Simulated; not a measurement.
# GaBSb2: how the settings move a single-point run

How sensitive is a single-point run of GaBSb2 to its settings? A reference run comes first, then five runs with altered input. The cell is built on a prototype (ordering on zincblende) and needn't be the phase found in nature.

Computed with an electronic-structure code (reference: DFT, PBE, plane waves, PAW, unless a step's input says otherwise).

1 further run of the same task is left out (it didn't finish).

**1. The starting structure**

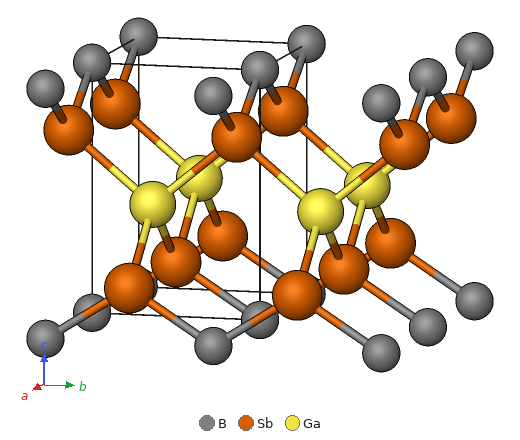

The starting structure, seen slightly off an axis (boron grey, antimony orange, gallium yellow). 2×2×1 cells are drawn. Atoms on the faces are drawn again on the opposite ones.

As a file:

```cif
data_structure
_symmetry_space_group_name_H-M 'P-4m2'
_symmetry_Int_Tables_number 115
_cell_length_a 3.9942
_cell_length_b 3.9942
_cell_length_c 5.8004
_cell_angle_alpha 90.000
_cell_angle_beta 90.000
_cell_angle_gamma 90.000
_cell_volume 92.54
loop_
_atom_site_label
_atom_site_type_symbol
_atom_site_symmetry_multiplicity
_atom_site_Wyckoff_symbol
_atom_site_fract_x
_atom_site_fract_y
_atom_site_fract_z
_atom_site_occupancy
B1 B 1 a 0.00000 0.00000 0.00000 1
Sb1 Sb 2 g 0.00000 0.50000 0.21729 1
Ga1 Ga 1 c 0.50000 0.50000 0.50000 1
```

**2. Baseline**

input.yaml

```yaml
crystal:
  lattice:
    - [3.9942036231, 0.0, 0.0]
    - [0.0, 3.9942036231, 0.0]
    - [0.0, 0.0, 5.8003750064]
  atoms:
    - { symbol: B, position: [0.0, 0.0, 0.0] }
    - { symbol: Sb, position: [0.0, 0.5, 0.2172915756] }
    - { symbol: Ga, position: [0.5, 0.5, 0.5] }
    - { symbol: Sb, position: [0.5, 0.0, 0.7827084244] }
kpoints:
  mp_grid: { grid: [4, 4, 4] }
hamiltonian:
  xc: pbe
scf:
  occupations: { method: fermi_dirac, width: 0.02 }
  n_extra_bands: 5
output:
  forces: true
  stress: true
  eigenvalues: true
  write_density: true
  write_potential: true
  elf: true
  volumetric_format: npy
```

On the command line:

```console
> dft run input.yaml --threads 4 --pin off --max-ram 3686MiB --backend cpu --events-out ev --progress --plain --runs-dir out
```

Output, cut to the lines that bear on the results:

```text
Warning: RAYON_NUM_THREADS=4 ignored (pool sized by the plan → 4); use --threads N
scf.n_extra_bands = 5 over 23 filled bands (N_el = 46.0): the run solves 28 bands
[...]
Pseudopotentials: kind: paw
Pseudopotential: B, paw, valence charge 3, recommended cutoff 420 eV (normal), B.paw
Pseudopotential: Sb, paw, valence charge 15, recommended cutoff 420 eV (normal), Sb.paw
Pseudopotential: Ga, paw, valence charge 13, recommended cutoff 420 eV (normal), Ga.paw
Functional definition: PBE
[...]
Crystal: 4 atoms, lattice volume = 92.537 Å³
Basis set: ecut = 420 eV, 1819 PW (Γ), exchange–correlation on 54×54×80 points (8 copies of the dense FFT grid, shifted against one another)
Bands: 28, of which v1, the nominal top of the filled ones, is band 23 counted from 1 (22 counted from 0)
Symmetry: 8 space group operations
Space group: P-4m2 (ITA 115), of the structure as read, at distance tolerance 4.5e-5 Å
k-points: 18 of 64 (time reversal used)
[...]
SCF iter   1: F=—  HF=-16906.736373 eV  |F-HF|=—  |Δ(HF+E_count)|=         —  Δρ=3.61e-3  dr2=3.09e-2  ethr=1.77e-3  ⟨swp⟩=6.9  Hψ=2323  notcnv=0
[...]
SCF iter   8: F=-16906.728424 eV  HF=-16906.728424 eV  |F-HF|=2.42e-9  |Δ(HF+E_count)|=   6.64e-8  Δρ=3.12e-6  dr2=1.00e-8  ethr=2.17e-10  ⟨swp⟩=11.8  Hψ=3345  notcnv=0
[...]
SCF converged after 8 iterations
Free energy (F): -16906.728424 eV
[...]
E sigma→0 (E₀):  -16906.727903 eV
Entropy (-TS):   -0.001042 eV (-0.261 meV/atom)
Fermi energy:    9.274209 eV
[...]
--- Forces (eV/Å), atoms counted from 1 ---
  atom   1  B     -0.00000000     0.00000000     0.00000000
  atom   2  Sb     0.00000000    -0.00000000    -0.31893157
  atom   3  Ga    -0.00000000     0.00000000     0.00000000
  atom   4  Sb     0.00000000    -0.00000000     0.31893157
[...]
--- Stress (GPa, compression-positive) ---
        1.854330       0.000000       0.000000
        0.000000       1.854330       0.000000
        0.000000       0.000000       1.471855
  P = ⅓ Tr σ = 1.7268 GPa (17.268 kbar)
--- Band table (eV; the first three rows and the last of 18) ---
[...]
```

Wall time 0.94 s (4 threads of Intel Xeon 6975P-C (Granite Rapids), shared host); peak memory 0.45 GiB.

**3. Changing settings: pseudopotentials.kind nc**

Edit input.yaml of step 2 so:

```diff
@@ -14,2 +14,3 @@
   xc: pbe
+  pseudopotentials: { kind: nc }
 scf:
@@ -21,5 +22 @@
   eigenvalues: true
-  write_density: true
-  write_potential: true
-  elf: true
-  volumetric_format: npy
```

On the command line:

```console
> dft run input.yaml --threads 4 --pin off --max-ram 3686MiB --backend cpu --events-out ev --progress --plain --runs-dir out
```

Output, cut to the lines that bear on the results:

```text
Warning: RAYON_NUM_THREADS=4 ignored (pool sized by the plan → 4); use --threads N
scf.n_extra_bands = 5 over 23 filled bands (N_el = 46.0): the run solves 28 bands
[...]
Pseudopotentials: kind: nc
Pseudopotential: B, nc, valence charge 3, recommended cutoff 1116 eV (normal), B.nc.paw
Pseudopotential: Sb, nc, valence charge 15, recommended cutoff 1088.45545 eV (normal), Sb.nc.paw
Pseudopotential: Ga, nc, valence charge 13, recommended cutoff 1088.45545 eV (normal), Ga.nc.paw
Functional definition: PBE
[...]
Crystal: 4 atoms, lattice volume = 92.537 Å³
Basis set: ecut = 1116 eV, 7827 PW (Γ), exchange–correlation on 90×90×128 points (8 copies of the dense FFT grid, shifted against one another)
Bands: 28, of which v1, the nominal top of the filled ones, is band 23 counted from 1 (22 counted from 0)
Symmetry: 8 space group operations
Space group: P-4m2 (ITA 115), of the structure as read, at distance tolerance 4.5e-5 Å
k-points: 18 of 64 (time reversal used)
[...]
SCF iter   1: F=—  HF=-7322.332317 eV  |F-HF|=—  |Δ(HF+E_count)|=         —  Δρ=4.21e-2  dr2=2.57e0  ethr=3.10e-3  ⟨swp⟩=15.3  Hψ=4037  notcnv=0
[...]
SCF iter  10: F=-7321.684380 eV  HF=-7321.684380 eV  |F-HF|=1.30e-8  |Δ(HF+E_count)|=   3.91e-8  Δρ=3.76e-6  dr2=1.38e-8  ethr=2.17e-10  ⟨swp⟩=18.1  Hψ=3681  notcnv=0
[...]
SCF converged after 10 iterations
Free energy (F): -7321.684380 eV
[...]
E sigma→0 (E₀):  -7321.683845 eV
Entropy (-TS):   -0.001071 eV (-0.268 meV/atom)
Fermi energy:    9.698896 eV
[...]
--- Forces (eV/Å), atoms counted from 1 ---
  atom   1  B     -0.00000000     0.00000000     0.00000000
  atom   2  Sb     0.00000000    -0.00000000    -0.32445799
  atom   3  Ga    -0.00000000     0.00000000     0.00000000
  atom   4  Sb     0.00000000    -0.00000000     0.32445799
[...]
--- Stress (GPa, compression-positive) ---
        1.921308       0.000000       0.000000
        0.000000       1.921308      -0.000000
        0.000000      -0.000000       1.550802
  P = ⅓ Tr σ = 1.7978 GPa (17.978 kbar)
--- Band table (eV; the first three rows and the last of 18) ---
[...]
```

Wall time 3.3 s (4 threads of Intel Xeon 6975P-C (Granite Rapids), shared host); peak memory 0.64 GiB.

After a change of potentials the difference of the totals has no physical meaning; pressure, gap, moments and forces, where computed, barely move. The two sets of potentials agree on what can be compared.

**4. Variant: symmetry.detect false**

Edit input.yaml of step 2 so:

```diff
@@ -10,2 +10,3 @@
     - { symbol: Sb, position: [0.5, 0.0, 0.7827084244] }
+  symmetry: { detect: false }
 kpoints:
@@ -21,5 +22 @@
   eigenvalues: true
-  write_density: true
-  write_potential: true
-  elf: true
-  volumetric_format: npy
```

On the command line:

```console
> dft run input.yaml --threads 4 --pin off --max-ram 3686MiB --backend cpu --events-out ev --progress --plain --runs-dir out
```

Output, cut to the lines that bear on the results:

```text
Warning: RAYON_NUM_THREADS=4 ignored (pool sized by the plan → 4); use --threads N
scf.n_extra_bands = 5 over 23 filled bands (N_el = 46.0): the run solves 28 bands
[...]
Pseudopotentials: kind: paw
Pseudopotential: B, paw, valence charge 3, recommended cutoff 420 eV (normal), B.paw
Pseudopotential: Sb, paw, valence charge 15, recommended cutoff 420 eV (normal), Sb.paw
Pseudopotential: Ga, paw, valence charge 13, recommended cutoff 420 eV (normal), Ga.paw
Functional definition: PBE
[...]
Crystal: 4 atoms, lattice volume = 92.537 Å³
Basis set: ecut = 420 eV, 1819 PW (Γ), exchange–correlation on 54×54×80 points (8 copies of the dense FFT grid, shifted against one another)
Bands: 28, of which v1, the nominal top of the filled ones, is band 23 counted from 1 (22 counted from 0)
Symmetry: 1 space group operations
k-points: 36 of 64 (time reversal used)
[...]
SCF iter   1: F=—  HF=-16906.736399 eV  |F-HF|=—  |Δ(HF+E_count)|=         —  Δρ=3.61e-3  dr2=3.09e-2  ethr=1.77e-3  ⟨swp⟩=6.9  Hψ=4641  notcnv=0
[...]
SCF iter   8: F=-16906.728424 eV  HF=-16906.728424 eV  |F-HF|=2.61e-9  |Δ(HF+E_count)|=   6.67e-8  Δρ=3.08e-6  dr2=9.88e-9  ethr=2.17e-10  ⟨swp⟩=8.2  Hψ=4005  notcnv=0
[...]
SCF converged after 8 iterations
Free energy (F): -16906.728424 eV
[...]
E sigma→0 (E₀):  -16906.727903 eV
Entropy (-TS):   -0.001042 eV (-0.261 meV/atom)
Fermi energy:    9.274209 eV
[...]
--- Forces (eV/Å), atoms counted from 1 ---
  atom   1  B     -0.00000016     0.00000008     0.00000009
  atom   2  Sb    -0.00000003    -0.00000002    -0.31892984
  atom   3  Ga     0.00000022    -0.00000012    -0.00000022
  atom   4  Sb     0.00000005    -0.00000010     0.31893002
[...]
--- Stress (GPa, compression-positive) ---
        1.854329      -0.000000       0.000000
       -0.000000       1.854330       0.000000
        0.000000       0.000000       1.471855
  P = ⅓ Tr σ = 1.7268 GPa (17.268 kbar)
--- Band table (eV; the first three rows and the last of 36) ---
[...]
```

It took 1.2 s on 4 threads of Intel Xeon 6975P-C (Granite Rapids), shared host; peak memory 0.45 GiB.

Energy and cycle count are those of the reference, so the change (use of symmetry) left the result and the number of cycles as they were.

**5. Changing settings: occupations.method cold, occupations.width 0.05**

Edit input.yaml of step 2 so:

```diff
@@ -15,3 +15,3 @@
 scf:
-  occupations: { method: fermi_dirac, width: 0.02 }
+  occupations: { method: cold, width: 0.05 }
   n_extra_bands: 5
@@ -21,5 +21 @@
   eigenvalues: true
-  write_density: true
-  write_potential: true
-  elf: true
-  volumetric_format: npy
```

On the command line:

```console
> dft run input.yaml --threads 4 --pin off --max-ram 3686MiB --backend cpu --events-out ev --progress --plain --runs-dir out
```

Output, cut to the lines that bear on the results:

```text
Warning: RAYON_NUM_THREADS=4 ignored (pool sized by the plan → 4); use --threads N
scf.n_extra_bands = 5 over 23 filled bands (N_el = 46.0): the run solves 28 bands
[...]
Pseudopotentials: kind: paw
Pseudopotential: B, paw, valence charge 3, recommended cutoff 420 eV (normal), B.paw
Pseudopotential: Sb, paw, valence charge 15, recommended cutoff 420 eV (normal), Sb.paw
Pseudopotential: Ga, paw, valence charge 13, recommended cutoff 420 eV (normal), Ga.paw
Functional definition: PBE
[...]
Crystal: 4 atoms, lattice volume = 92.537 Å³
Basis set: ecut = 420 eV, 1819 PW (Γ), exchange–correlation on 54×54×80 points (8 copies of the dense FFT grid, shifted against one another)
Bands: 28, of which v1, the nominal top of the filled ones, is band 23 counted from 1 (22 counted from 0)
Symmetry: 8 space group operations
Space group: P-4m2 (ITA 115), of the structure as read, at distance tolerance 4.5e-5 Å
[...]
Free energy (F): -16906.728038 eV
[...]
E sigma→0 (E₀):  -16906.727842 eV
Entropy (-TS):   -0.000588 eV (-0.147 meV/atom)
Fermi energy:    9.282188 eV
Step filling:    the computed levels leave a gap of 0.0371 eV = 0.7 smearing widths at the electron count; against every level under it full and every level over it empty, smearing changes F+E_penalty+E_count by -0.197 meV and its σ→0 estimate by -1.18e-3 meV
[...]
--- Forces (eV/Å), atoms counted from 1 ---
  atom   1  B     -0.00000000     0.00000000     0.00000000
  atom   2  Sb     0.00000000    -0.00000000    -0.32137906
  atom   3  Ga    -0.00000000     0.00000000     0.00000000
  atom   4  Sb     0.00000000    -0.00000000     0.32137906
[...]
--- Stress (GPa, compression-positive) ---
        1.856247       0.000000       0.000000
        0.000000       1.856247       0.000000
        0.000000       0.000000       1.475665
  P = ⅓ Tr σ = 1.7294 GPa (17.294 kbar)
--- Band table (eV; the first three rows and the last of 18) ---
[...]
```

Run time: 0.75 s. Hardware: 4 threads of Intel Xeon 6975P-C (Granite Rapids), shared host; peak memory 0.43 GiB.

Changing the smearing hardly moves the energy: 0.0 meV/atom.

**6. Changing settings: dr2_threshold 1.0e-12**

Edit input.yaml of step 2 so:

```diff
@@ -17,2 +17,4 @@
   n_extra_bands: 5
+  convergence: { dr2_threshold: 1.0e-12 }
+  max_iter: 84
 output:
@@ -21,5 +23 @@
   eigenvalues: true
-  write_density: true
-  write_potential: true
-  elf: true
-  volumetric_format: npy
```

On the command line:

```console
> dft run input.yaml --threads 4 --pin off --max-ram 3686MiB --backend cpu --events-out ev --progress --plain --runs-dir out
```

Output, cut to the lines that bear on the results:

```text
Warning: RAYON_NUM_THREADS=4 ignored (pool sized by the plan → 4); use --threads N
scf.n_extra_bands = 5 over 23 filled bands (N_el = 46.0): the run solves 28 bands
[...]
Pseudopotentials: kind: paw
Pseudopotential: B, paw, valence charge 3, recommended cutoff 420 eV (normal), B.paw
Pseudopotential: Sb, paw, valence charge 15, recommended cutoff 420 eV (normal), Sb.paw
Pseudopotential: Ga, paw, valence charge 13, recommended cutoff 420 eV (normal), Ga.paw
Functional definition: PBE
[...]
Crystal: 4 atoms, lattice volume = 92.537 Å³
Basis set: ecut = 420 eV, 1819 PW (Γ), exchange–correlation on 54×54×80 points (8 copies of the dense FFT grid, shifted against one another)
Bands: 28, of which v1, the nominal top of the filled ones, is band 23 counted from 1 (22 counted from 0)
Symmetry: 8 space group operations
Space group: P-4m2 (ITA 115), of the structure as read, at distance tolerance 4.5e-5 Å
k-points: 18 of 64 (time reversal used)
[...]
SCF iter   1: F=—  HF=-16906.736373 eV  |F-HF|=—  |Δ(HF+E_count)|=         —  Δρ=3.61e-3  dr2=3.09e-2  ethr=1.77e-3  ⟨swp⟩=6.9  Hψ=2323  notcnv=0
[...]
SCF iter  12: F=-16906.728424 eV  HF=-16906.728424 eV  |F-HF|=3.64e-12  |Δ(HF+E_count)|=  3.64e-12  Δρ=1.30e-8  dr2=2.70e-13  ethr=1.00e-12  ⟨swp⟩=8.5  Hψ=2176  notcnv=0
[...]
SCF converged after 12 iterations
Free energy (F): -16906.728424 eV
[...]
E sigma→0 (E₀):  -16906.727902 eV
Entropy (-TS):   -0.001042 eV (-0.261 meV/atom)
Fermi energy:    9.274225 eV
[...]
--- Forces (eV/Å), atoms counted from 1 ---
  atom   1  B     -0.00000000     0.00000000     0.00000000
  atom   2  Sb     0.00000000    -0.00000000    -0.31892052
  atom   3  Ga    -0.00000000     0.00000000     0.00000000
  atom   4  Sb     0.00000000    -0.00000000     0.31892052
[...]
--- Stress (GPa, compression-positive) ---
        1.854319       0.000000       0.000000
        0.000000       1.854319       0.000000
        0.000000       0.000000       1.471850
  P = ⅓ Tr σ = 1.7268 GPa (17.268 kbar)
--- Band table (eV; the first three rows and the last of 18) ---
[...]
```

It took 0.97 s on 4 threads of Intel Xeon 6975P-C (Granite Rapids), shared host; peak memory 0.42 GiB.

With the changed convergence setting the energy agrees within 0.5 meV/atom.

**7. Variant: mp_grid.grid [5, 5, 5]**

Edit input.yaml of step 2 so:

```diff
@@ -11,3 +11,3 @@
 kpoints:
-  mp_grid: { grid: [4, 4, 4] }
+  mp_grid: { grid: [5, 5, 5] }
 hamiltonian:
@@ -21,5 +21 @@
   eigenvalues: true
-  write_density: true
-  write_potential: true
-  elf: true
-  volumetric_format: npy
```

On the command line:

```console
> dft run input.yaml --threads 4 --pin off --max-ram 3686MiB --backend cpu --events-out ev --progress --plain --runs-dir out
```

Output, cut to the lines that bear on the results:

```text
Warning: RAYON_NUM_THREADS=4 ignored (pool sized by the plan → 4); use --threads N
scf.n_extra_bands = 5 over 23 filled bands (N_el = 46.0): the run solves 28 bands
[...]
Pseudopotentials: kind: paw
Pseudopotential: B, paw, valence charge 3, recommended cutoff 420 eV (normal), B.paw
Pseudopotential: Sb, paw, valence charge 15, recommended cutoff 420 eV (normal), Sb.paw
Pseudopotential: Ga, paw, valence charge 13, recommended cutoff 420 eV (normal), Ga.paw
Functional definition: PBE
[...]
Crystal: 4 atoms, lattice volume = 92.537 Å³
Basis set: ecut = 420 eV, 1819 PW (Γ), exchange–correlation on 54×54×80 points (8 copies of the dense FFT grid, shifted against one another)
Bands: 28, of which v1, the nominal top of the filled ones, is band 23 counted from 1 (22 counted from 0)
Symmetry: 8 space group operations
Space group: P-4m2 (ITA 115), of the structure as read, at distance tolerance 4.5e-5 Å
k-points: 18 of 125 (time reversal used)
[...]
SCF iter   1: F=—  HF=-16906.827792 eV  |F-HF|=—  |Δ(HF+E_count)|=         —  Δρ=3.40e-3  dr2=3.38e-2  ethr=1.77e-3  ⟨swp⟩=7.1  Hψ=2330  notcnv=0
[...]
SCF iter   7: F=-16906.819067 eV  HF=-16906.819067 eV  |F-HF|=4.72e-8  |Δ(HF+E_count)|=   9.00e-7  Δρ=6.38e-6  dr2=4.57e-8  ethr=2.17e-10  ⟨swp⟩=8.3  Hψ=2295  notcnv=0
[...]
SCF converged after 7 iterations
Free energy (F): -16906.819067 eV
[...]
E sigma→0 (E₀):  -16906.818800 eV
Entropy (-TS):   -0.000534 eV (-0.133 meV/atom)
Fermi energy:    9.305556 eV
[...]
--- Forces (eV/Å), atoms counted from 1 ---
  atom   1  B     -0.00000000     0.00000000     0.00000000
  atom   2  Sb     0.00000000    -0.00000000    -0.19168978
  atom   3  Ga    -0.00000000     0.00000000     0.00000000
  atom   4  Sb     0.00000000    -0.00000000     0.19168978
[...]
--- Stress (GPa, compression-positive) ---
        1.799169       0.000000       0.000000
        0.000000       1.799169       0.000000
        0.000000       0.000000       1.605962
  P = ⅓ Tr σ = 1.7348 GPa (17.348 kbar)
--- Band table (eV; the first three rows and the last of 18) ---
[...]
```

Wall time 0.74 s (4 threads of Intel Xeon 6975P-C (Granite Rapids), shared host); peak memory 0.43 GiB.

Changing the k-point mesh moves the energy by -22.7 meV/atom, and the largest force goes from 0.32 to 0.19 eV/Å. Sampling errors of the energy have no fixed sign.

**8. Comparison**

| run | ending | energy change | pressure (GPa) | gap (eV) | force (eV/Å) | cycles | time |
| --- | --- | --- | --- | --- | --- | --- | --- |
| reference | converged | 0 | 1.7 | 0.00 | 0.32 | 8 | 0.94 s |
| 1: pseudopotentials.kind nc | converged | not comparable | 1.8 | 0.00 | 0.32 | 10 | 3.3 s |
| 2: symmetry.detect false | converged | 0.0 meV/atom | 1.7 | 0.00 | 0.32 | 8 | 1.2 s |
| 3: occupations.method cold, occupations.width 0.05 | converged | 0.0 meV/atom (σ→0) | 1.7 | 0.00 | 0.32 | 7 | 0.75 s |
| 4: dr2_threshold 1.0e-12 | converged | 0.0 meV/atom | 1.7 | 0.00 | 0.32 | 12 | 0.97 s |
| 5: mp_grid.grid [5, 5, 5] | converged | -22.7 meV/atom | 1.7 | 0.00 | 0.19 | 7 | 0.74 s |

Times don't compare one to one where runs were asked for different outputs or read a saved state (see the inputs); cycles may leave out searches for a lower state.

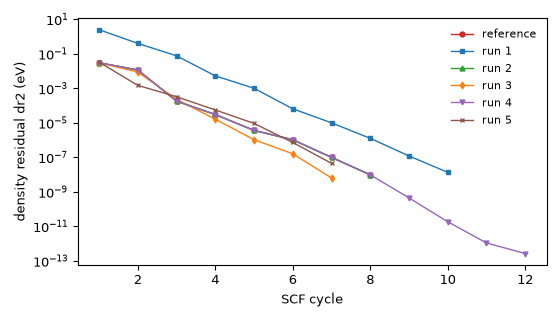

Residual by cycle in the longest SCF loop of each run; runs are numbered as in the table.

**Reading.** The pressure spans 1.7 to 1.8 GPa over the reference and the converged variants. Of the variants the dearest is «pseudopotentials.kind nc» (3.3 s), the cheapest «mp_grid.grid [5, 5, 5]» (0.74 s), on a shared host.
